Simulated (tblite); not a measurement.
**Run report: C2H4BrGeN3, geometry relaxation (part 1 of 2)**

The run: geometry relaxation of C2H4BrGeN3, SMILES [GeH3][n]1cc(Br)nn1. Method and program: GFN2-xTB geometry optimisation, gas phase (tblite 0.8.0).

It belongs to a series of runs on one base structure; here: SiMe3 replaced by GeH3.

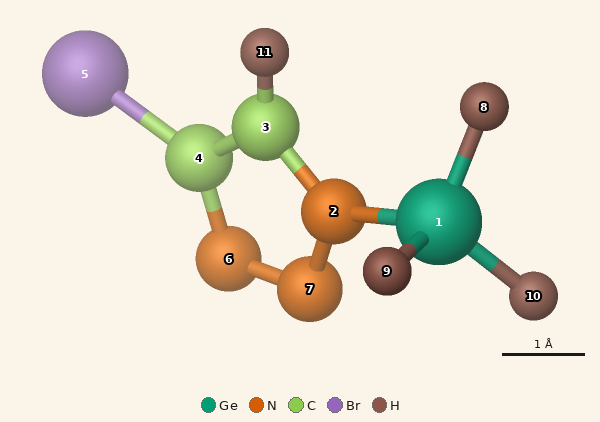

Figure 1. The input geometry (ball-and-stick view, seen at a tilt; atoms are numbered from 1 in the order of the input). Sticks mark near contacts. Bond lengths as drawn: Br–C 1.91 Å, C–C 1.37 Å, C–H 1.08 Å, C–N 1.35 Å, Ge–H 1.55 to 1.56 Å, Ge–N 1.85 Å and N–N 1.32 Å.

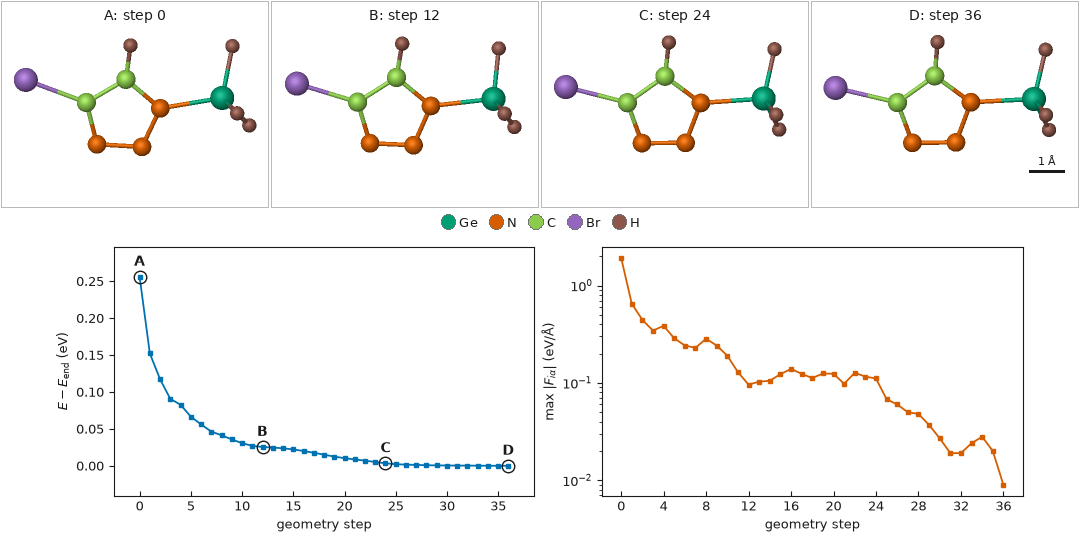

Figure 2. Frames of the relaxation (ball-and-stick view, seen at a tilt) above the curves, on which the letters mark them (steps are counted from 0).

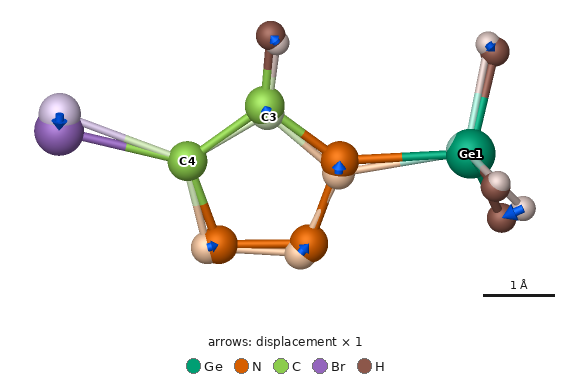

Figure 3. Start (faint) and end (solid) with the displacements as blue arrows, at true length (ball-and-stick view, seen at a tilt). The two geometries are laid on each other by the best rigid fit. The energy falls by 0.256 eV in 36 geometry steps. Largest force component: 1.9 eV/Å at the start, 0.009 eV/Å at the end. H10 moves most after the best rigid fit: 0.33 Å. By element the largest moves are H 0.33 Å, Br 0.25 Å, N 0.19 Å, C 0.12 Å, Ge 0.06 Å. Among the contacts that change: Ge1–H10 1.554 → 1.481 Å, Ge1–H8 1.558 → 1.494 Å, Ge1–H9 1.549 → 1.493 Å, N6–N7 1.320 → 1.275 Å. Among the angles that change: Ge1–N2–N7 124.9° → 113.2°, Ge1–N2–C3 126.9° → 137.7°, N2–Ge1–H10 110.0° → 102.4°. (Atoms are counted from 1 in the order of the input.)

These pictures come from the run below.

### The input
```
{"job": {"kind": "relax", "xc": "GFN2-xTB", "basis": "xTB"}, "charge": 0, "multiplicity": 1}
Ge    -1.951000     0.085600    -0.144500
N     -0.134400    -0.260100    -0.170800
C      0.835900     0.443500     0.456500
C      2.018600    -0.134000     0.093000
Br     3.761400     0.399700     0.656000
N      1.754200    -1.179200    -0.722200
N      0.443200    -1.222500    -0.870300
H     -2.341700     0.733900     1.217500
H     -2.300200     1.062900    -1.294400
H     -2.746500    -1.236800    -0.330000
H      0.665800     1.309600     1.083200
```

The first line tells a small driver script what to run in tblite; the rest is the geometry in Å.

Run as:
```bash
OMP_NUM_THREADS=1 python <driver script> task.json out
```

### What the program printed
```
step      E/eV     max force
  0    -573.23910    1.981
  1    -573.34299    0.719
  2    -573.37794    0.522
  3    -573.40451    0.384
  4    -573.41240    0.386
  5    -573.42853    0.320
  6    -573.43907    0.317
  7    -573.44872    0.251
  8    -573.45383    0.286
  9    -573.45934    0.287
 10    -573.46444    0.255
 11    -573.46813    0.151
 12    -573.46960    0.102
 13    -573.47040    0.103
 14    -573.47138    0.111
 15    -573.47294    0.150
 16    -573.47501    0.169
 17    -573.47743    0.136
 18    -573.48003    0.136
 19    -573.48263    0.174
 20    -573.48478    0.151
 21    -573.48648    0.111
 22    -573.48812    0.131
 23    -573.48994    0.130
 24    -573.49172    0.135
 25    -573.49290    0.095
 26    -573.49352    0.081
 27    -573.49394    0.062
 28    -573.49430    0.055
 29    -573.49457    0.046
 30    -573.49471    0.029
 31    -573.49479    0.021
 32    -573.49485    0.022
 33    -573.49494    0.027
 34    -573.49504    0.033
 35    -573.49511    0.025
 36    -573.49514    0.009
```

### Trajectory as extended XYZ (Å, eV, eV/Å), 37 frames, from step=0 to step=36
```
11
Properties=species:S:1:pos:R:3:forces:R:3 step=0 energy=-573.23910
Ge   -1.9510    0.0856   -0.1445   -1.3080  -0.0720  -0.1120
N    -0.1344   -0.2601   -0.1708    0.7090   0.2960   0.3300
C     0.8359    0.4435    0.4565   -0.3890   0.9410   0.5380
C     2.0186   -0.1340    0.0930    0.6140  -0.5600  -0.2530
Br    3.7614    0.3997    0.6560   -0.5710  -0.2480  -0.2450
N     1.7542   -1.1792   -0.7222   -1.9230   0.4690   0.0890
N     0.4432   -1.2225   -0.8703    1.6210  -0.4520  -0.1140
H    -2.3417    0.7339    1.2175    0.4390  -0.2970  -0.5970
H    -2.3002    1.0629   -1.2944    0.3050  -0.3840   0.4570
H    -2.7465   -1.2368   -0.3300    0.6210   0.5860   0.0660
H     0.6658    1.3096    1.0832   -0.1180  -0.2770  -0.1590
11
Properties=species:S:1:pos:R:3:forces:R:3 step=1 energy=-573.34299
Ge   -1.9696    0.0846   -0.1461   -0.6510  -0.0700  -0.0800
N    -0.1242   -0.2558   -0.1661   -0.1510   0.2450   0.1970
C     0.8304    0.4569    0.4642    0.6500  -0.2100  -0.2250
C     2.0274   -0.1420    0.0894   -0.3900   0.2580   0.2560
Br    3.7532    0.3962    0.6525   -0.3580  -0.2460  -0.2230
N     1.7267   -1.1725   -0.7209    0.3030  -0.0010  -0.0420
N     0.4664   -1.2289   -0.8720   -0.2810  -0.0450   0.0160
H    -2.3355    0.7296    1.2090    0.3580  -0.2500  -0.4970
H    -2.2958    1.0574   -1.2878    0.2400  -0.3070   0.3610
H    -2.7376   -1.2284   -0.3290    0.4870   0.4070   0.0390
H     0.6641    1.3056    1.0809   -0.2070   0.2200   0.1960
11
Properties=species:S:1:pos:R:3:forces:R:3 step=2 energy=-573.37794
Ge   -1.9838    0.0833   -0.1477   -0.2270  -0.0190  -0.0400
N    -0.1241   -0.2512   -0.1620   -0.2270   0.0580   0.0370
C     0.8387    0.4570    0.4627    0.0950   0.1390   0.0300
C     2.0237   -0.1401    0.0924   -0.0490   0.0600   0.0870
Br    3.7460    0.3917    0.6483   -0.2270  -0.2070  -0.1810
N     1.7246   -1.1709   -0.7212    0.3670  -0.0460  -0.0330
N     0.4677   -1.2311   -0.8721   -0.4440   0.1560   0.1350
H    -2.3286    0.7249    1.1996    0.2920  -0.1980  -0.3850
H    -2.2912    1.0516   -1.2809    0.1870  -0.2240   0.2560
H    -2.7282   -1.2204   -0.3282    0.3610   0.2150   0.0110
H     0.6606    1.3079    1.0833   -0.1290   0.0650   0.0830
11
Properties=species:S:1:pos:R:3:forces:R:3 step=3 energy=-573.40451
Ge   -2.0022    0.0818   -0.1501    0.3440   0.0450  -0.0040
N    -0.1280   -0.2460   -0.1577   -0.0320   0.0340   0.0200
C     0.8446    0.4641    0.4645   -0.3290  -0.0230  -0.0690
C     2.0224   -0.1392    0.0956   -0.1010  -0.0670  -0.0800
Br    3.7337    0.3826    0.6401    0.0440  -0.1220  -0.0920
N     1.7274   -1.1697   -0.7220   -0.1440   0.0170   0.0320
N     0.4614   -1.2295   -0.8688   -0.1310   0.2850   0.2210
H    -2.3153    0.7158    1.1817    0.1860  -0.0830  -0.1420
H    -2.2824    1.0408   -1.2684    0.1020  -0.0560   0.0480
H    -2.7110   -1.2080   -0.3273    0.1420  -0.1330  -0.0390
H     0.6547    1.3101    1.0864   -0.0820   0.1040   0.1050
11
Properties=species:S:1:pos:R:3:forces:R:3 step=4 energy=-573.41240
Ge   -2.0015    0.0821   -0.1507    0.3860  -0.0070  -0.0180
N    -0.1291   -0.2441   -0.1561   -0.1010   0.0430   0.0170
C     0.8416    0.4647    0.4634   -0.2400   0.1450   0.0820
C     2.0200   -0.1398    0.0953   -0.0880  -0.0230  -0.0560
Br    3.7316    0.3787    0.6369    0.0690  -0.1050  -0.0770
N     1.7254   -1.1691   -0.7217   -0.1710   0.0230   0.0440
N     0.4585   -1.2251   -0.8649   -0.1590   0.1220   0.0860
H    -2.3094    0.7125    1.1755    0.1570  -0.0400  -0.0520
H    -2.2789    1.0375   -1.2649    0.0840  -0.0040  -0.0160
H    -2.7048   -1.2071   -0.3276    0.1170  -0.1710  -0.0450
H     0.6521    1.3124    1.0889   -0.0560   0.0170   0.0360
11
Properties=species:S:1:pos:R:3:forces:R:3 step=5 energy=-573.42853
Ge   -1.9909    0.0817   -0.1529    0.2650  -0.1630  -0.0740
N    -0.1353   -0.2380   -0.1519   -0.0650   0.1000   0.0590
C     0.8321    0.4709    0.4642    0.0220   0.1940   0.1720
C     2.0113   -0.1402    0.0942   -0.0870   0.1350   0.0530
Br    3.7284    0.3673    0.6277    0.0720  -0.0800  -0.0580
N     1.7171   -1.1671   -0.7198   -0.2870   0.0380   0.0540
N     0.4471   -1.2147   -0.8559   -0.1350  -0.1850  -0.1560
H    -2.2924    0.7043    1.1609    0.0930   0.0570   0.1540
H    -2.2688    1.0304   -1.2577    0.0500   0.1010  -0.1490
H    -2.6880   -1.2093   -0.3295    0.1080  -0.1750  -0.0490
H     0.6447    1.3175    1.0948   -0.0360  -0.0230  -0.0060
11
Properties=species:S:1:pos:R:3:forces:R:3 step=6 energy=-573.43907
Ge   -1.9782    0.0786   -0.1559    0.0430  -0.1910  -0.0880
N    -0.1404   -0.2317   -0.1477   -0.0220   0.0720   0.0450
C     0.8251    0.4770    0.4665    0.1660   0.1750   0.1820
C     2.0031   -0.1380    0.0944   -0.0530   0.1520   0.0740
Br    3.7274    0.3574    0.6199    0.0430  -0.0720  -0.0540
N     1.7061   -1.1651   -0.7175   -0.2420   0.0430   0.0530
N     0.4361   -1.2094   -0.8514   -0.1100  -0.2310  -0.1870
H    -2.2783    0.6994    1.1530    0.0560   0.0930   0.2340
H    -2.2605    1.0269   -1.2551    0.0360   0.1320  -0.1960
H    -2.6736   -1.2141   -0.3319    0.1160  -0.1560  -0.0500
H     0.6385    1.3216    1.0997   -0.0320  -0.0170  -0.0110
11
Properties=species:S:1:pos:R:3:forces:R:3 step=7 energy=-573.44872
Ge   -1.9652    0.0723   -0.1604   -0.2290  -0.0880  -0.0530
N    -0.1454   -0.2244   -0.1428    0.0430   0.0360   0.0330
C     0.8201    0.4854    0.4710    0.1720   0.0550   0.0940
C     1.9938   -0.1335    0.0955    0.0060   0.0830   0.0460
Br    3.7271    0.3456    0.6105    0.0110  -0.0680  -0.0550
N     1.6908   -1.1623   -0.7142   -0.0790   0.0160   0.0240
N     0.4227   -1.2062   -0.8486   -0.0580  -0.1060  -0.0800
H    -2.2623    0.6958    1.1488    0.0260   0.0850   0.2220
H    -2.2511    1.0256   -1.2558    0.0280   0.1130  -0.1900
H    -2.6563   -1.2221   -0.3353    0.1120  -0.1540  -0.0530
H     0.6312    1.3265    1.1052   -0.0330   0.0270   0.0120
11
Properties=species:S:1:pos:R:3:forces:R:3 step=8 energy=-573.45383
Ge   -1.9632    0.0683   -0.1633   -0.2840   0.0310  -0.0050
N    -0.1466   -0.2207   -0.1401    0.0080   0.0240   0.0260
C     0.8198    0.4897    0.4744    0.0860  -0.0190   0.0230
C     1.9900   -0.1305    0.0965    0.0350  -0.0060  -0.0020
Br    3.7273    0.3391    0.6054    0.0120  -0.0640  -0.0540
N     1.6826   -1.1608   -0.7123    0.0400  -0.0070   0.0010
N     0.4157   -1.2058   -0.8481   -0.0060   0.0370   0.0380
H    -2.2547    0.6956    1.1507    0.0140   0.0510   0.1510
H    -2.2463    1.0269   -1.2596    0.0260   0.0690  -0.1470
H    -2.6466   -1.2287   -0.3378    0.0970  -0.1630  -0.0560
H     0.6274    1.3293    1.1080   -0.0270   0.0470   0.0250
11
Properties=species:S:1:pos:R:3:forces:R:3 step=9 energy=-573.45934
Ge   -1.9669    0.0652   -0.1661   -0.2420   0.1470   0.0460
N    -0.1481   -0.2162   -0.1367   -0.0370   0.0290   0.0300
C     0.8210    0.4941    0.4786   -0.0480  -0.0750  -0.0450
C     1.9871   -0.1277    0.0973    0.0510  -0.0880  -0.0410
Br    3.7279    0.3311    0.5990    0.0290  -0.0550  -0.0460
N     1.6751   -1.1594   -0.7104    0.1210  -0.0230  -0.0200
N     0.4087   -1.2044   -0.8466    0.0410   0.1600   0.1390
H    -2.2466    0.6965    1.1559   -0.0050   0.0060   0.0510
H    -2.2410    1.0298   -1.2666    0.0190   0.0100  -0.0800
H    -2.6347   -1.2392   -0.3416    0.0780  -0.1540  -0.0550
H     0.6229    1.3331    1.1113   -0.0060   0.0430   0.0210
11
Properties=species:S:1:pos:R:3:forces:R:3 step=10 energy=-573.46444
Ge   -1.9746    0.0644   -0.1684   -0.1440   0.1850   0.0730
N    -0.1508   -0.2106   -0.1325   -0.0580   0.0280   0.0290
C     0.8213    0.4980    0.4826   -0.1240  -0.0830  -0.0720
C     1.9848   -0.1263    0.0976    0.0380  -0.1130  -0.0450
Br    3.7291    0.3215    0.5913    0.0500  -0.0390  -0.0330
N     1.6688   -1.1583   -0.7087    0.1200  -0.0130  -0.0220
N     0.4020   -1.2008   -0.8431    0.0570   0.1900   0.1600
H    -2.2381    0.6974    1.1620   -0.0380  -0.0270  -0.0280
H    -2.2349    1.0328   -1.2752    0.0020  -0.0420  -0.0170
H    -2.6205   -1.2529   -0.3467    0.0680  -0.1010  -0.0460
H     0.6182    1.3374    1.1149    0.0280   0.0150   0.0020
11
Properties=species:S:1:pos:R:3:forces:R:3 step=11 energy=-573.46813
Ge   -1.9835    0.0663   -0.1693   -0.0340   0.1290   0.0630
N    -0.1543   -0.2050   -0.1280   -0.0450   0.0200   0.0210
C     0.8203    0.5009    0.4855   -0.1050  -0.0520  -0.0540
C     1.9830   -0.1264    0.0976    0.0130  -0.0680  -0.0090
Br    3.7308    0.3124    0.5839    0.0590  -0.0230  -0.0190
N     1.6648   -1.1573   -0.7074    0.0500   0.0080  -0.0090
N     0.3968   -1.1954   -0.8381    0.0270   0.1160   0.0930
H    -2.2312    0.6976    1.1665   -0.0760  -0.0330  -0.0560
H    -2.2294    1.0345   -1.2827   -0.0190  -0.0650   0.0200
H    -2.6065   -1.2659   -0.3518    0.0690  -0.0210  -0.0330
H     0.6146    1.3411    1.1178    0.0600  -0.0130  -0.0180
11
Properties=species:S:1:pos:R:3:forces:R:3 step=12 energy=-573.46960
Ge   -1.9880    0.0690   -0.1686    0.0200   0.0470   0.0330
N    -0.1565   -0.2024   -0.1258   -0.0250   0.0100   0.0110
C     0.8188    0.5014    0.4859   -0.0340  -0.0130  -0.0160
C     1.9824   -0.1272    0.0978   -0.0020  -0.0130   0.0220
Br    3.7323    0.3084    0.5807    0.0510  -0.0150  -0.0130
N     1.6640   -1.1567   -0.7071   -0.0150   0.0190   0.0040
N     0.3951   -1.1919   -0.8350   -0.0090   0.0270   0.0160
H    -2.2299    0.6970    1.1671   -0.0960  -0.0160  -0.0310
H    -2.2276    1.0338   -1.2850   -0.0300  -0.0540   0.0170
H    -2.5996   -1.2708   -0.3543    0.0710   0.0240  -0.0240
H     0.6144    1.3421    1.1185    0.0680  -0.0160  -0.0200
11
Properties=species:S:1:pos:R:3:forces:R:3 step=13 energy=-573.47040
Ge   -1.9896    0.0711   -0.1676    0.0370  -0.0130   0.0070
N    -0.1578   -0.2012   -0.1248   -0.0050   0.0060   0.0050
C     0.8178    0.5013    0.4857    0.0240   0.0130   0.0150
C     1.9822   -0.1279    0.0983   -0.0060   0.0180   0.0320
Br    3.7338    0.3067    0.5793    0.0330  -0.0140  -0.0120
N     1.6637   -1.1561   -0.7069   -0.0470   0.0150   0.0090
N     0.3945   -1.1901   -0.8336   -0.0300  -0.0270  -0.0310
H    -2.2315    0.6964    1.1665   -0.1030   0.0010   0.0010
H    -2.2277    1.0323   -1.2854   -0.0360  -0.0350   0.0030
H    -2.5956   -1.2718   -0.3556    0.0690   0.0390  -0.0190
H     0.6158    1.3421    1.1183    0.0620  -0.0050  -0.0100
11
Properties=species:S:1:pos:R:3:forces:R:3 step=14 energy=-573.47138
Ge   -1.9907    0.0734   -0.1663    0.0440  -0.0640  -0.0180
N    -0.1594   -0.1999   -0.1236    0.0200   0.0070   0.0020
C     0.8169    0.5011    0.4855    0.0770   0.0350   0.0430
C     1.9820   -0.1285    0.0994   -0.0060   0.0350   0.0270
Br    3.7362    0.3046    0.5775    0.0030  -0.0160  -0.0140
N     1.6626   -1.1552   -0.7066   -0.0620   0.0020   0.0100
N     0.3932   -1.1883   -0.8324   -0.0420  -0.0620  -0.0620
H    -2.2358    0.6958    1.1659   -0.1050   0.0170   0.0300
H    -2.2286    1.0299   -1.2857   -0.0390  -0.0130  -0.0110
H    -2.5899   -1.2722   -0.3576    0.0630   0.0440  -0.0140
H     0.6187    1.3420    1.1179    0.0470   0.0170   0.0080
11
Properties=species:S:1:pos:R:3:forces:R:3 step=15 energy=-573.47294
Ge   -1.9918    0.0763   -0.1644    0.0450  -0.1060  -0.0400
N    -0.1616   -0.1972   -0.1214    0.0550   0.0160   0.0040
C     0.8164    0.5014    0.4861    0.1230   0.0520   0.0690
C     1.9815   -0.1291    0.1015   -0.0020   0.0320   0.0000
Br    3.7405    0.3002    0.5739   -0.0450  -0.0200  -0.0170
N     1.6595   -1.1538   -0.7059   -0.0570  -0.0260   0.0030
N     0.3902   -1.1857   -0.8309   -0.0420  -0.0750  -0.0710
H    -2.2448    0.6952    1.1660   -0.1030   0.0280   0.0480
H    -2.2307    1.0259   -1.2872   -0.0410   0.0130  -0.0230
H    -2.5784   -1.2732   -0.3615    0.0440   0.0350  -0.0080
H     0.6244    1.3428    1.1177    0.0230   0.0510   0.0360
11
Properties=species:S:1:pos:R:3:forces:R:3 step=16 energy=-573.47501
Ge   -1.9928    0.0790   -0.1622    0.0390  -0.1110  -0.0470
N    -0.1639   -0.1927   -0.1177    0.0870   0.0350   0.0120
C     0.8173    0.5027    0.4882    0.1390   0.0570   0.0770
C     1.9809   -0.1298    0.1042    0.0070   0.0050  -0.0450
Br    3.7461    0.2929    0.5679   -0.0950  -0.0260  -0.0200
N     1.6539   -1.1523   -0.7048   -0.0270  -0.0590  -0.0090
N     0.3849   -1.1823   -0.8292   -0.0270  -0.0480  -0.0440
H    -2.2593    0.6948    1.1672   -0.0920   0.0250   0.0360
H    -2.2341    1.0205   -1.2903   -0.0400   0.0330  -0.0230
H    -2.5604   -1.2752   -0.3676    0.0140   0.0070  -0.0010
H     0.6327    1.3452    1.1184   -0.0050   0.0830   0.0650
```
